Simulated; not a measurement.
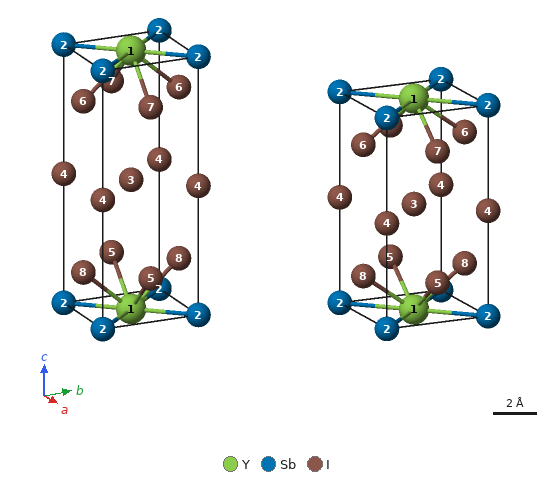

Two geometries of solid YSbI₆ (a generated structure, set up in Cmmm) (coarse preliminary run), drawn at one scale. One is the start of a relaxation, the other its converged end. Style: ball-and-stick. Shown: the cell of the calculation, slightly off an axis.

Level of theory: DFT PBE, scalar-relativistic, plane waves, PAW. Set-up: plane-wave cutoff 420 eV; k-point mesh 4 × 4 × 2; occupations gaussian; smearing width 0.1 eV; no spin polarisation; cell and atoms relaxed; force threshold 0.04 eV/Å; at most 70 steps.

### Which of the two is the end point?

The right one is the relaxed one. Over 6 accepted moves (7 points after the start) the energy falls by 60.2 meV per atom. The largest force component goes from 0.37 to 0.0092 eV/Å. Pressure: 0.01 GPa at the start and 0.04 GPa at the end. The SCF was repeated once at an unchanged geometry on a basis and grid sized afresh for the cell, which shifted the energy by 0.2 meV per atom at most. The largest moves relative to the cell, 0.21 Å, are those of I5, I6, I7 and I8. I5 goes along +c. Y and Sb stay in place. The drawn cell changes as follows: a = b 5.222 → 5.325 Å (+2.0 %), c 12.588 → 10.281 Å (−18.3 %), γ 99.7° → 91.7°; the volume changes by −13.9 %. Some distances before and after: I3–I4 3.366 → 3.708 Å, Y1–Sb2 3.366 → 3.708 Å, Y1–Sb2 (another image) 3.992 → 3.821 Å, Y1–I5 3.364 → 3.294 Å. Among the angles between lasting bonds that change: Y1–I5–Y1 101.8° → 107.8°. The space group stays Cmmm (No. 65).

Limits of the set-up: without a dispersion correction the spacing of layers or molecules that only dispersion holds together is unreliable.

Cost: the PBE cell relaxation behind this (8 atoms in its input) took 6.8 min of wall time on one thread of Intel Xeon at 2.5 GHz (Skylake/Cascade Lake), with a peak memory of 0.73 GiB. The command was `dft run input.yaml --threads 1 --pin off --max-ram 2560MiB --backend cpu --events-out ev --progress --plain --runs-dir out`. The host was shared, so the time is rough. The program was a development build.
